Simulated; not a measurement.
# Amorphous Ga2O3: valence band and core levels

Wanted: XPS lines and valence band of amorphous Ga2O3, from a random start taken through short hot and cool dynamics.

Program: an electronic-structure code. Level of theory: DFT, PBE, plane-wave PAW, default files, scalar-relativistic. Results are calculated unless marked as measured.

## 1. The structure

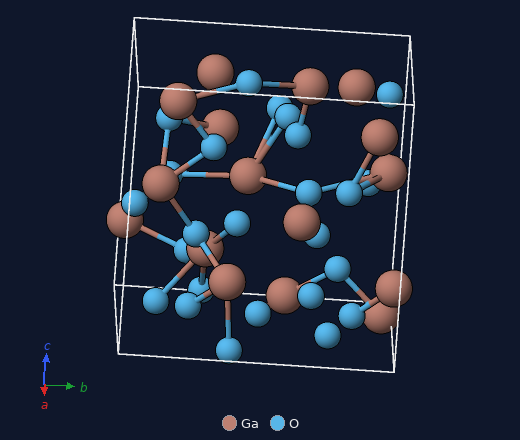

The cell as given, slightly off an axis (gallium pink, oxygen blue). Bonds to atoms that aren't drawn are left out. Some periodic images of atoms are drawn too.

The cell holds 40 atoms: 16 Ga and 24 O. Cell: a = 7.774 Å, b = 7.774 Å, c = 7.774 Å, α = 90.0°, β = 90.0°, γ = 90.0°. How the cell was made: glass; density 5.3 g/cm³; hottest run set to 3000 K; random start, relaxed, three short dynamics runs, relaxed.

## 2. Relaxation

Random starting positions are first pushed apart, with loose settings.

input.yaml reads:

```yaml
crystal:
  lattice:
    - [7.7740536044, 0.0, 0.0]
    - [0.0, 7.7740536044, 0.0]
    - [0.0, 0.0, 7.7740536044]
  atoms:
    - { symbol: Ga, position: [0.6250954666, 0.897213801, 0.7756856902] }
    - { symbol: Ga, position: [0.22520719, 0.3001662849, 0.8735534454] }
    - { symbol: Ga, position: [0.0052653046, 0.8212284184, 0.7970694288] }
    - { symbol: Ga, position: [0.4679349528, 0.3030324268, 0.2784256121] }
    - { symbol: Ga, position: [0.2548695877, 0.4450763059, 0.504548259] }
    - { symbol: Ga, position: [0.6221792294, 0.9889601477, 0.2153086982] }
    - { symbol: Ga, position: [0.1602120339, 0.6125396043, 0.043942008] }
    - { symbol: Ga, position: [0.9171677732, 0.6292262545, 0.5141176466] }
    - { symbol: Ga, position: [0.5476351992, 0.3221633098, 0.7513249199] }
    - { symbol: Ga, position: [0.909179314, 0.1510622781, 0.9334193923] }
    - { symbol: Ga, position: [0.3460614391, 0.9481240614, 0.5733327176] }
    - { symbol: Ga, position: [0.7170859043, 0.6296221828, 0.9715607085] }
    - { symbol: Ga, position: [0.8401688172, 0.1124057415, 0.6037790253] }
    - { symbol: Ga, position: [0.0302888339, 0.0202155734, 0.252768678] }
    - { symbol: Ga, position: [0.8890728937, 0.3771387457, 0.266901142] }
    - { symbol: Ga, position: [0.2833314054, 0.9617092749, 0.0257912926] }
    - { symbol: O, position: [0.1837391183, 0.1650478394, 0.4743480252] }
    - { symbol: O, position: [0.2696402227, 0.7924406058, 0.1840672215] }
    - { symbol: O, position: [0.6171288331, 0.4063122699, 0.4175955692] }
    - { symbol: O, position: [0.6633085285, 0.6003476824, 0.7722059086] }
    - { symbol: O, position: [0.8309472126, 0.9150947467, 0.9898092514] }
    - { symbol: O, position: [0.7241263048, 0.6939210762, 0.4210511412] }
    - { symbol: O, position: [0.853492915, 0.4032533947, 0.0032767419] }
    - { symbol: O, position: [0.7869673621, 0.2454758512, 0.1424802058] }
    - { symbol: O, position: [0.7994915983, 0.68632865, 0.2124152008] }
    - { symbol: O, position: [0.702405878, 0.1295532466, 0.8150358692] }
    - { symbol: O, position: [0.5500785456, 0.846621614, 0.0843985119] }
    - { symbol: O, position: [0.8623562657, 0.2929399025, 0.7577306032] }
    - { symbol: O, position: [0.2880065728, 0.3054911116, 0.0770172667] }
    - { symbol: O, position: [0.5722482908, 0.5067256648, 0.0751085387] }
    - { symbol: O, position: [0.1248743824, 0.8847794579, 0.4741520378] }
    - { symbol: O, position: [0.3198906623, 0.0417220586, 0.3922008341] }
    - { symbol: O, position: [0.3236288616, 0.571122857, 0.7522445136] }
    - { symbol: O, position: [0.5892848554, 0.8027783742, 0.5504706805] }
    - { symbol: O, position: [0.1350876935, 0.5449458616, 0.7336871328] }
    - { symbol: O, position: [0.1012928424, 0.2495194621, 0.1736811883] }
    - { symbol: O, position: [0.9820931183, 0.7507221465, 0.1163443715] }
    - { symbol: O, position: [0.4557505957, 0.6617555983, 0.5078695682] }
    - { symbol: O, position: [0.7551807041, 0.2558381601, 0.4045484334] }
    - { symbol: O, position: [0.4328039319, 0.1398176464, 0.0610371475] }
kpoints:
  mp_grid: { grid: [1, 1, 1] }
scf:
  occupations: { method: fermi_dirac, width: 0.1 }
  n_extra_bands: 26
hamiltonian:
  xc: pbe
  pseudopotentials: { kind: paw }
output:
  forces: true
basis:
  ecutwfc: 320
relax:
  f_tol: 0.2
  max_steps: 25
```

Run with:

```
$ dft run input.yaml --threads 8 --pin off --max-ram 40960MiB --backend cuda --events-out ev --progress --plain --runs-dir out
```

Numbers of over 12 decimals in the logs are rounded to 6 here.

The program printed:

```text
Warning: basis.ecutwfc = 320 eV is below the records' recommended 420 eV, and the density's cutoff is lower with it unless basis.ecutrho_ratio is high enough to keep the records' density cutoff: compare with a run at a higher cutoff
The last accepted step is kept in <dir> (removed where the run ends without a failure and the disk answers)
scf.n_extra_bands = 26 over 176 filled bands (N_el = 352.0): the run solves 202 bands
Engine: dft, aarch64-unknown-linux-gnu
Pseudopotentials: kind: paw
Pseudopotential: Ga, paw, valence charge 13, recommended cutoff 420 eV (normal), Ga.paw
Pseudopotential: O, paw, valence charge 6, recommended cutoff 420 eV (normal), O.paw
Functional definition: PBE
  parameter kappa = 0.804
  parameter beta = 0.066725
  exchange = pbe_x(kappa = kappa, mu = beta*pi^2/3)
  correlation = pbe_c(beta = beta)
[...]
Crystal: 40 atoms, lattice volume = 469.832 Å³
Basis set: ecut = 320 eV, 6043 PW (Γ), exchange–correlation on 96×96×96 points (8 copies of the dense FFT grid, shifted against one another)
Bands: 202, of which v1, the nominal top of the filled ones, is band 176 counted from 1 (175 counted from 0)
Symmetry: 1 space group operations
Space group: P1 (ITA 1), of the structure as read, at distance tolerance 7.8e-5 Å
k-points: 1
Non-local potential: Ga, projectors of the file, l = 0: 2, l = 1: 2, l = 2: 3, l = 3: 1
Non-local potential: O, projectors of the file, l = 0: 2, l = 1: 2, l = 2: 1
PAW form: soft (Blöchl's): semilocal exchange-correlation on the pseudo side does not see the compensation charge
PAW one-centre angular grid: Ga, 590 points (default); XC on 64 Gauss nodes
PAW one-centre angular grid: O, 110 points (default); XC on 64 Gauss nodes
Initial density: superposition of atomic densities (neutral atoms: chi_scale 0, normalization atom), corrected by the library's trained network
Initial wavefunctions: pseudopotential atomic-orbital guess
[...]
Functional: x = pbe(κ = 0.804, μ = 0.219515), c = pbe(β = 0.066725)
SCF iter   1: F=—  HF=-74072.946704 eV  |F-HF|=—  |Δ(HF+E_count)|=         —  Δρ=2.07e-2  dr2=1.76e0  ethr=1.77e-3  ⟨swp⟩=5.0  Hψ=664  notcnv=0  defer=4
preconditioner: auto → LDOS  [metal: Δε(μ)=0.153 eV  Ē_g=13.450 eV  σ=0.100 eV  W_gap=0.36  n_scr=146 (ndim 8)  ℏωp=32.1 eV  f_vac=0.024  D(μ)=18.43/eV (n_scr^D=146)  β→1.0]
SCF iter   2: F=—  HF=-74072.813313 eV  |F-HF|=—  |Δ(HF+E_count)|=   1.33e-1  Δρ=9.33e-3  dr2=2.95e-1  ethr=5.01e-4  ⟨swp⟩=3.0  Hψ=433  notcnv=0  defer=4
[...]
SCF iter   8: F=-74072.744352 eV  HF=-74072.744380 eV  |F-HF|=2.79e-5  |Δ(HF+E_count)|=   7.27e-6  Δρ=7.31e-5  dr2=2.90e-5  ethr=2.84e-8  ⟨swp⟩=2.0  Hψ=692  notcnv=0
SCF 1 converged in 8 iterations: F = -74072.744352 eV  dr2 = 2.90e-5
[...]
relax step   1: F+E_penalty+E_count = -74072.74435236 eV  Δ(F+E_penalty+E_count) = +0.000e0 eV  max|allowed force component| = 8.610e0 eV/Å  Δτ_max = 0.0000 Å  (8 SCF iters, dr2 threshold 1.00e-4 eV, accepted)
[...]
relax step   2: F+E_penalty+E_count = -74083.66313802 eV  Δ(F+E_penalty+E_count) = -1.092e1 eV  max|allowed force component| = 4.922e0 eV/Å  Δτ_max = 0.1947 Å  (7 SCF iters, dr2 threshold 1.00e-4 eV, accepted)
[...]
relax step   6: F+E_penalty+E_count = -74106.98316849 eV  Δ(F+E_penalty+E_count) = -3.129e0 eV  max|allowed force component| = 1.994e0 eV/Å  Δτ_max = 0.1948 Å  (8 SCF iters, dr2 threshold 1.00e-4 eV, accepted)
[...]
relax step  16: F+E_penalty+E_count = -74125.06613935 eV  Δ(F+E_penalty+E_count) = -9.710e-1 eV  max|allowed force component| = 8.145e-1 eV/Å  Δτ_max = 0.2000 Å  (7 SCF iters, dr2 threshold 1.00e-4 eV, accepted)
[...]
relax step  25: F+E_penalty+E_count = -74129.58504775 eV  Δ(F+E_penalty+E_count) = -2.474e-1 eV  max|allowed force component| = 3.448e-1 eV/Å  Δτ_max = 0.2000 Å  (11 SCF iters, accepted)
Step failed. What follows is not a result of the run: it is the report of the last solve that finished, which converged after 11 SCF iterations.
Free energy (F): -74129.585048 eV
Harris-Foulkes:  -74129.585048 eV  (|F-HF|=2.02e-8)
Internal energy: -74129.582225 eV  (E = F + TS)
E sigma→0 (E₀):  -74129.583636 eV
Entropy (-TS):   -0.002823 eV (-0.071 meV/atom)
Fermi energy:    9.129547 eV
--- Per-component energies (eV) ---
  E_band       = -902.015798
  E_kinetic    = 6091.321446
  E_local      = -39363.417993  (includes V_loc(G=0)·N_el)
  E_nonlocal   = 8014.519370
  E_hartree    = 17573.738107
  E_xc         = -2864.582569
  E_vxc        = -3175.695280  (∫ρ·V_xc dr)
  E_paw        = -35708.462001  (= ΣΔE_a)
  E_vpaw       = -7616.368336  (= ΣTr[D̂ρ^β])
  E_aug_tail   = 0.156135  (compensation charges beyond the density's cutoff)
  E_ewald      = -27872.854720
  E_smearing   = -0.002823  (= −TS)
  E_closure    = -0.000000  (closes the sum)
  Σ components = -74129.585048   (vs F -74129.585048, Δ=0.00e0)
--- Forces (eV/Å), atoms counted from 1 ---
  atom   1  Ga     0.06113098     0.02576715     0.14994214
  atom   2  Ga     0.03740246    -0.04765860    -0.25803814
  atom   3  Ga     0.06008702     0.14056187    -0.23206981
  atom   4  Ga    -0.10590125     0.18318496    -0.06032442
  atom   5  Ga    -0.14308388    -0.02041211    -0.08460922
  atom   6  Ga     0.06832340    -0.07244843     0.04669524
  atom   7  Ga    -0.06134298     0.09240218    -0.01623384
  atom   8  Ga     0.13503327     0.03643029    -0.05717374
[...]
atom  37  O      0.14700572     0.27766216     0.34477073
  atom  38  O      0.00796242    -0.12558869    -0.03098670
  atom  39  O      0.01000492    -0.18277671    -0.08804719
  atom  40  O      0.20566382    -0.01914067     0.22250114
  max |Σ_I F_I| component: 1.92e-4 eV/Å
End of that report.
this run last wrote the structure of step 25 to <dir>
Error: geometry relaxation did not converge after 25 steps: max|allowed force component| = 3.45e-1 eV/Å (threshold 2.0e-1). Raise `relax.max_steps` over both its present limit and 25, loosen `relax.f_tol`, or start from a geometry closer to equilibrium. Where this run's directory can be resumed (`checkpoint.write`), a resume goes on for up to `relax.max_steps` more
```

Wall time 8 s (1 × NVIDIA GB200 with 8 threads of Arm Neoverse V2, shared host); peak memory 1 GiB.

The run stopped before the relaxation met all its tests.

The program's message: “Error: geometry relaxation did not converge after 25 steps: max|allowed force component| = 3.45e-1 eV/Å (threshold 2.0e-1). Raise `relax.max_steps` over both its present limit and 25, loosen `relax.f_ …”

[end of part 1 of 7]

[Logs are printed without paths, hosts, clocks, repeated set-up lines and the standing remarks that a program may print on its own settings, such as how far it seeks lower states.]

[Hosts, paths, dates, database ids (printed as entryN), source tags and the programs' standing remarks are cut or masked in the printed files.]

[Maps of the electrostatic potential energy from the program leave out the sawtooth potential of an applied field or a dipole correction, so their vacuum need not be flat; work functions include it.]
